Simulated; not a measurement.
# Amorphous Ga₂O₃: distribution of bond angles

Amorphous Ga₂O₃ at 5.30 g/cm³. 130 atoms were held at 4500 K as a melt, then quenched to 300 K at 100 K/ps, with the pair potential of Pedone and co-workers (2006); then Ga took the place of Fe. After that the atoms were relaxed with revPBE in the fixed cell. The density is an input, not a result.

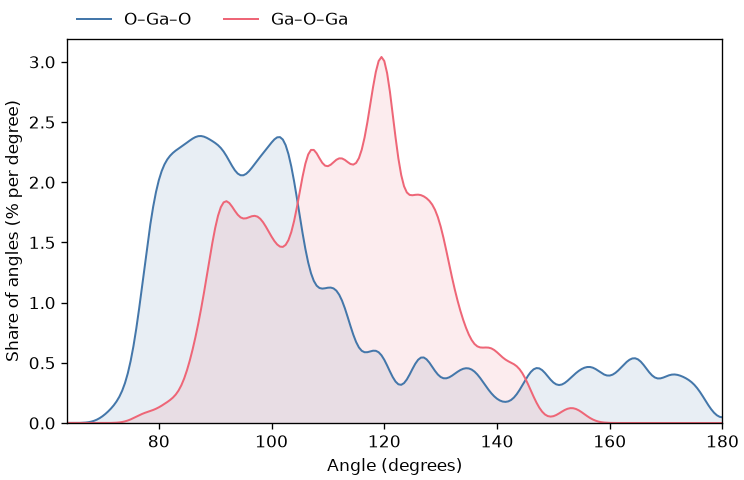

The O–Ga–O angles average 106.6° with a standard deviation of 25.9°; 50 % of the Ga atoms have five neighbours, 33 % four and 17 % six, counted to 2.5 Å. The Ga–O–Ga angles average 112.8° with a standard deviation of 15.1°. The curves are smoothed by 2°.

Values given without a source come from calculations.

Cost of the run (relaxation of atoms, revPBE, Ga2O3, 130 atoms, k-mesh 1×1×1, cutoff 420 eV): 4.1 min of wall time on 8 threads of Intel Xeon Platinum 8581C at 2.10GHz (Emerald Rapids), shared host.
